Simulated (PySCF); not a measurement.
# CH₅GaO: NMR shifts at several levels of theory, part 2 of 2

PySCF 2.14.0. Atoms count from 0. Earlier steps stand in the parts before.

## 10. Shielding tensors: LC-wPBE/pcSseg-2

Job settings and geometry (Å):

```
{"job": {"kind": "nmr", "xc": "LC-wPBE", "basis": "pcSseg-2", "pop": false}, "charge": 0, "multiplicity": 1}
C     -1.207044    -0.138977    -0.166888
O      0.034367    -0.758703    -0.030324
Ga     1.597688     0.067770     0.197820
H     -1.176099     0.956807    -0.003618
H     -1.926749    -0.561959     0.556811
H     -1.621517    -0.310768    -1.177265
H      2.806875    -0.906378     0.310613
H      1.546855     1.632751     0.260463
```

With the program's defaults for keys left out, this is: GIAO LC-wPBE/pcSseg-2 NMR shielding, non-relativistic, gas phase.

The program printed:

```text
coarse grid: 30136 points
cycle   1  E = -2040.7974086619  dE = -4.577e-01  |g| = 1.367e+00  |ddm| = 1.809e+00
cycle   2  E = -2040.6655180941  dE =  1.319e-01  |g| = 1.757e+00  |ddm| = 9.372e-01
cycle   3  E = -2040.9666361829  dE = -3.011e-01  |g| = 9.465e-02  |ddm| = 5.668e-01
cycle   4  E = -2040.9680610376  dE = -1.425e-03  |g| = 3.223e-02  |ddm| = 6.312e-02
cycle   5  E = -2040.9682286339  dE = -1.676e-04  |g| = 1.331e-02  |ddm| = 1.970e-02
cycle   6  E = -2040.9682549390  dE = -2.631e-05  |g| = 3.396e-03  |ddm| = 9.225e-03
cycle   7  E = -2040.9682575713  dE = -2.632e-06  |g| = 5.856e-04  |ddm| = 2.753e-03
final grid: 62568 points
cycle   8  E = -2040.9682695370  dE = -2.380e-07  |g| = 6.109e-04  |ddm| = 1.249e-03
cycle   9  E = -2040.9682695490  dE = -1.195e-08  |g| = 6.025e-04  |ddm| = 5.200e-04
cycle  10  E = -2040.9682695942  dE = -4.521e-08  |g| = 1.261e-04  |ddm| = 2.250e-04
cycle  11  E = -2040.9682695961  dE = -1.905e-09  |g| = 2.603e-05  |ddm| = 5.216e-05
cycle  12  E = -2040.9682696060  dE = -9.870e-09  |g| = 5.702e-06  |ddm| = 5.366e-05
cycle  13  E = -2040.9682696060  dE = -1.637e-11  |g| = 4.104e-06  |ddm| = 9.918e-06
converged SCF energy = -2040.9682696060

GIAO shielding tensors (ppm)
atom      isotropic    diamagn.    paramagn.     s11        s22        s33       span
  0 C      128.555     235.825    -107.271     99.677    100.230    185.756     86.079
  1 O      239.627     384.980    -145.353     48.409    285.514    384.959    336.550
  2 Ga    1320.153    2639.112   -1318.959   1207.308   1255.579   1497.573    290.265
  3 H       27.379      29.443      -2.064     23.546     25.671     32.921      9.375
  4 H       27.365      28.304      -0.939     23.478     25.091     33.525     10.046
  5 H       27.401      28.373      -0.972     23.508     25.050     33.645     10.137
  6 H       26.153      27.692      -1.538     20.667     20.714     37.079     16.412
  7 H       25.956      27.963      -2.006     20.617     21.150     36.101     15.485
```

It took 29 s on 1 thread of Arm Neoverse V1, shared host; peak memory 0.8 GiB.

This run: δ C0 59.7, O1 93.0, Ga2 391, H6 5.26, H3 3.94 ppm (means over like atoms).

## 11. NMR shieldings: PBE0/6-31G

The job, as its differences from that of step 10:

```diff
@@ -1,2 +1,2 @@
-{"job": {"kind": "nmr", "xc": "LC-wPBE", "basis": "pcSseg-2", "pop": false}, "charge": 0, "multiplicity": 1}
+{"job": {"kind": "nmr", "xc": "PBE0", "basis": "6-31G", "pop": true}, "charge": 0, "multiplicity": 1}
 C     -1.207044    -0.138977    -0.166888
```

Level: GIAO PBE0/6-31G NMR shielding, non-relativistic, gas phase.

The program printed:

```text
coarse grid: 30136 points
cycle   1  E = -2040.3139227019  dE = -3.484e-01  |g| = 6.906e-01  |ddm| = 2.487e+00
cycle   2  E = -2039.6833537266  dE =  6.306e-01  |g| = 1.777e+00  |ddm| = 2.164e+00
cycle   3  E = -2040.4159667372  dE = -7.326e-01  |g| = 5.292e-02  |ddm| = 1.701e+00
cycle   4  E = -2040.4170384843  dE = -1.072e-03  |g| = 1.862e-02  |ddm| = 1.297e-01
cycle   5  E = -2040.4171345842  dE = -9.610e-05  |g| = 6.924e-03  |ddm| = 2.353e-02
cycle   6  E = -2040.4171463183  dE = -1.173e-05  |g| = 5.114e-04  |ddm| = 5.651e-03
cycle   7  E = -2040.4171464124  dE = -9.410e-08  |g| = 1.482e-04  |ddm| = 9.256e-04
final grid: 62568 points
cycle   8  E = -2040.4171805395  dE = -8.129e-09  |g| = 1.634e-04  |ddm| = 4.504e-04
cycle   9  E = -2040.4171805387  dE =  7.226e-10  |g| = 1.868e-04  |ddm| = 2.258e-04
cycle  10  E = -2040.4171805425  dE = -3.729e-09  |g| = 3.022e-05  |ddm| = 1.155e-04
cycle  11  E = -2040.4171805426  dE = -1.742e-10  |g| = 2.943e-06  |ddm| = 2.533e-05
converged SCF energy = -2040.4171805426

GIAO shielding tensors (ppm)
atom      isotropic    diamagn.    paramagn.     s11        s22        s33       span
  0 C      142.082     241.911     -99.829    115.879    116.533    193.833     77.954
  1 O      185.650     390.470    -204.820    -64.248    247.276    373.922    438.170
  2 Ga    1698.728    2634.209    -935.481   1617.794   1665.672   1812.717    194.923
  3 H       28.529      28.568      -0.039     24.505     27.060     34.021      9.516
  4 H       28.235      28.027       0.208     24.155     26.170     34.378     10.223
  5 H       28.308      28.038       0.270     24.202     26.193     34.530     10.327
  6 H       26.454      28.536      -2.082     20.799     21.394     37.169     16.370
  7 H       26.264      28.485      -2.221     20.109     22.404     36.281     16.172
```

It took 4 s on 1 thread of Arm Neoverse V1, shared host; peak memory 0.41 GiB.

Key values: δ C0 57.5, O1 132.8, Ga2 344, H6 6.25, H3 4.25 ppm (means over like atoms).

## 12. Run by run: NMR shifts

Shifts (ppm), means over like atoms, with basis size and wall time:

| run | C0 | H6 | H3 | O1 | Ga2 | functions | time |
| --- | --- | --- | --- | --- | --- | --- | --- |
| PBE0/pcSseg-2 | 61.2 | 5.47 | 4.07 | 124.7 | 381 | 205 | 14 s |
| mPW1PW91/pcSseg-2 | 61.2 | 5.46 | 4.04 | 123.4 | 377 | 205 | 15 s |
| WP04/pcSseg-2 | 61.3 | 4.78 | 3.77 | 109.5 | 293 | 205 | 15 s |
| B97-2/pcSseg-2 | 60.9 | 5.40 | 4.05 | 122.2 | 365 | 205 | 14 s |
| BHandHLYP/pcSseg-2 | 58.8 | 5.18 | 3.90 | 98.3 | 347 | 205 | 14 s |
| CAM-B3LYP/pcSseg-2 | 60.9 | 5.45 | 4.11 | 123.6 | 398 | 205 | 21 s |
| wB97X-D/pcSseg-2 | 60.7 | 5.45 | 4.02 | 119.6 | 392 | 205 | 20 s |
| LC-wPBE/pcSseg-2 | 59.7 | 5.26 | 3.94 | 93.0 | 391 | 205 | 29 s |
| PBE0/6-31G | 57.5 | 6.25 | 4.25 | 132.8 | 344 | 55 | 4 s |

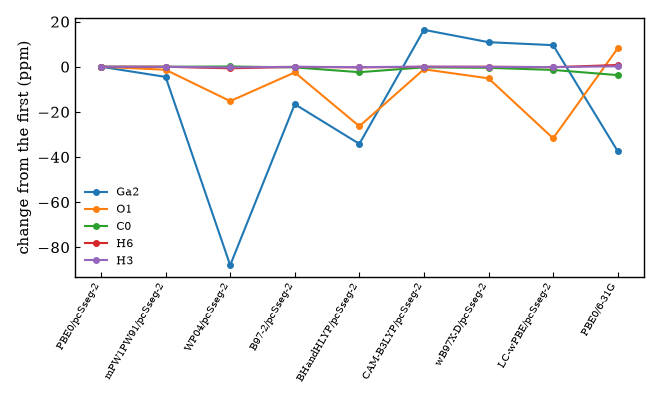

How the tabulated atoms move from run to run.

## 13. What came out

The summary covers parts 1 to 2.

| quantity | value |
| --- | --- |
| point group | C1 |
| rotational constants (main isotopes) | 39.46, 3.95, 3.67 GHz |
| 13C shifts against TMS (PBE0/pcSseg-2) | 61.2 ppm |
| 1H shifts against TMS (PBE0/pcSseg-2, means over atoms taken as alike) | 5.47, 4.07 ppm |
| 17O shifts against H2O (PBE0/pcSseg-2) | 124.7 ppm |
| 71Ga shifts against GaH4- (PBE0/pcSseg-2) | 381 ppm |
| range of the shift of Ga2 | 293 to 398 ppm |

**Reading.** Single values in the summary come from the first run of each kind that ended normally (PBE0/pcSseg-2), which need not be the best level. Relaxing lowered the energy by 0.380 eV in 8 steps; the close pair that moved most is O1–Ga2, from 1.681 to 1.783 Å. No frequency check was run at this level, so the end point may be a saddle. At PBE0/pcSseg-2: Shielding is most anisotropic at O1 (span 384 ppm, paramagnetic term -183 ppm). Across the 9 runs the shift of Ga2 moves most, between 293 (WP04/pcSseg-2) and 398 ppm (CAM-B3LYP/pcSseg-2). Part of that comes from the computed reference. Spin-orbit coupling is left out, which matters for shieldings and couplings at and beside the heavy atoms.
